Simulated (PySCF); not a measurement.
## Electronic structure of C3H6As2O3Ru (Ru(AsH3)2(CO)3) in real space

```yaml
atoms:
  - { symbol: Ru, position_ang: [-0.0059, -0.0063, 0.0040] }
  - { symbol: As, position_ang: [-0.0061, -0.0041, 2.4098] }
  - { symbol: H, position_ang: [0.7672, 1.0620, 3.1525] }
  - { symbol: H, position_ang: [0.5312, -1.2074, 3.1507] }
  - { symbol: H, position_ang: [-1.3164, 0.1319, 3.1516] }
  - { symbol: As, position_ang: [0.0085, -0.0109, -2.4020] }
  - { symbol: H, position_ang: [0.7025, -1.1362, -3.1349] }
  - { symbol: H, position_ang: [0.6419, 1.1448, -3.1422] }
  - { symbol: H, position_ang: [-1.3032, -0.0481, -3.1531] }
  - { symbol: C, position_ang: [1.9071, -0.0006, 0.0097] }
  - { symbol: O, position_ang: [3.0603, 0.0049, 0.0126] }
  - { symbol: C, position_ang: [-0.9603, 1.6518, -0.0042] }
  - { symbol: O, position_ang: [-1.5307, 2.6540, -0.0141] }
  - { symbol: C, position_ang: [-0.9715, -1.6592, 0.0036] }
  - { symbol: O, position_ang: [-1.5573, -2.6528, -0.0001] }
```

Geometry: PBE0-D3(BJ)/def2-SVP; core potentials replace the inner electrons of Ru.

Method: PBE0/def2-SVPD, SCF density, gas phase, scalar-relativistic core potentials on the heavy atoms (PySCF 2.14.0).

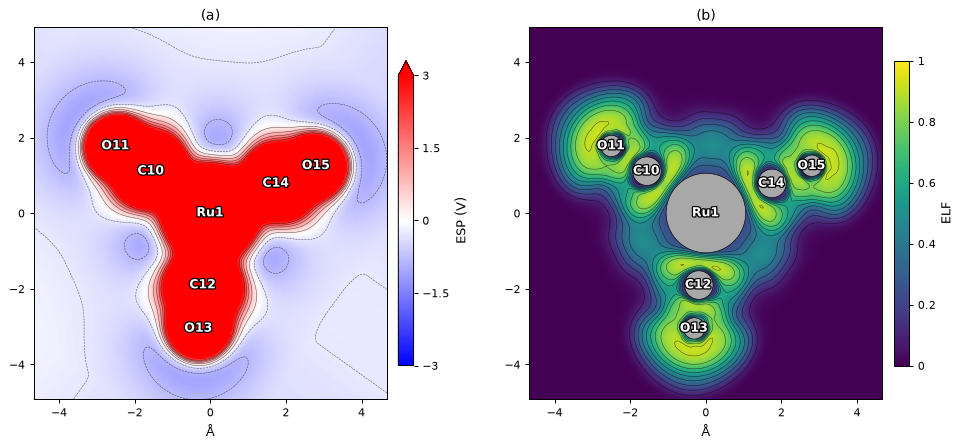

Figure 1. (a) electrostatic potential; (b) electron localisation function on the plane of atoms C10, Ru1 and C12. Grey discs cover the atomic cores in the ELF map.

### Read the bonding off the picture.

The plane passes through Ru, C and O nuclei.
C–O (1.15 Å): the ELF peaks at about 0.85 between the atoms; a multiple bond.
C–Ru (1.91 Å): the ELF peaks at about 0.85 in the valence shell of C, 0.5 Å from its nucleus, and drops to about 0.25 between the two atoms.
The ELF also peaks beside O13, O15 and O11, away from the bonds: lone-pair regions.
In this plane, outside the dense part of the molecule, the potential is most negative (−1.1 V) near O11, O13 and O15.

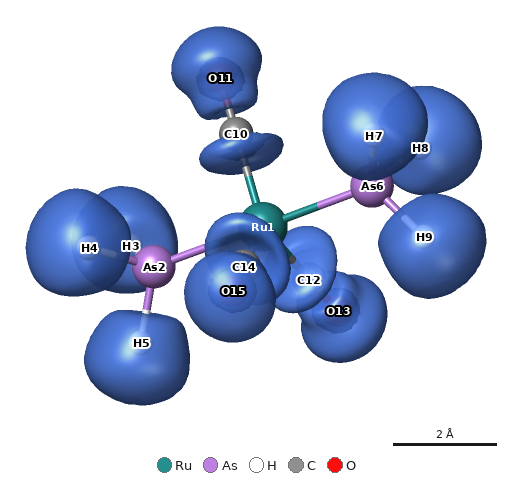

Figure 2. Isosurface of the electron localisation function at 0.75 (blue), seen at an oblique angle. Core shells and regions of very low density are left out.

### Describe the localisation domains.

The ELF exceeds this value in six regions around hydrogen nuclei, three lobes of the valence shell of C pointing towards Ru (polar bonds) and three regions on O in which the atom's valence shell and bonds are merged.

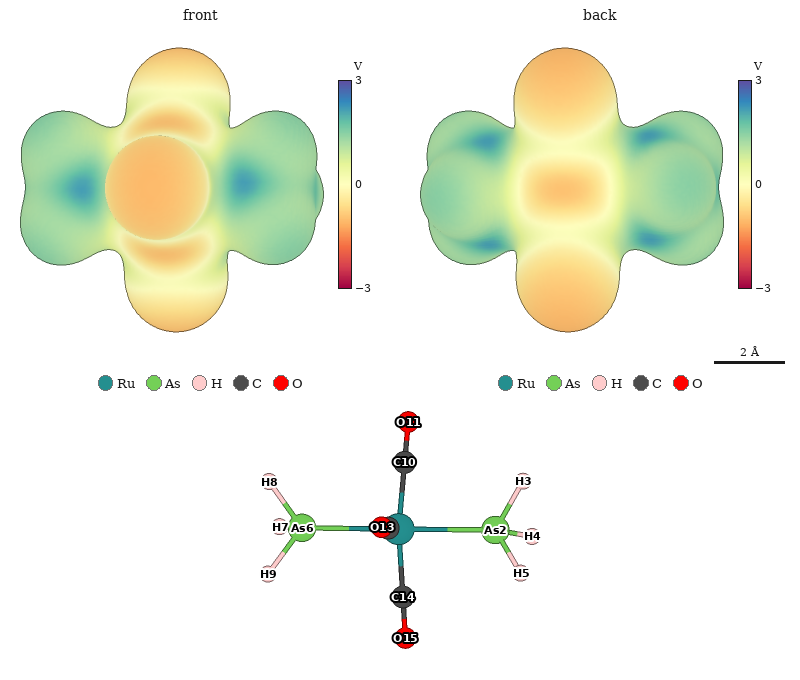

Figure 3. The molecular electrostatic potential painted on the density surface at 0.004 e/bohr³, seen from the front and from behind; the colour scale runs from red (negative) to blue (positive). The bare structure is drawn below in the same view.

### Describe the electrostatic potential map.

The most negative region (about −1.0 V) lies over O11, O13 and O15, the most positive (about +2.1 V) over As2 and As6.

### What dipole moment does the calculation give?

Its dipole moment is 0.02 D.

The TDDFT PBE0/def2-SVPD run behind this (15 atoms in its input) took 6.6 min of wall time on one thread of Arm Neoverse V1, with a peak memory of 1.7 GiB. The host was shared, so the time is rough.
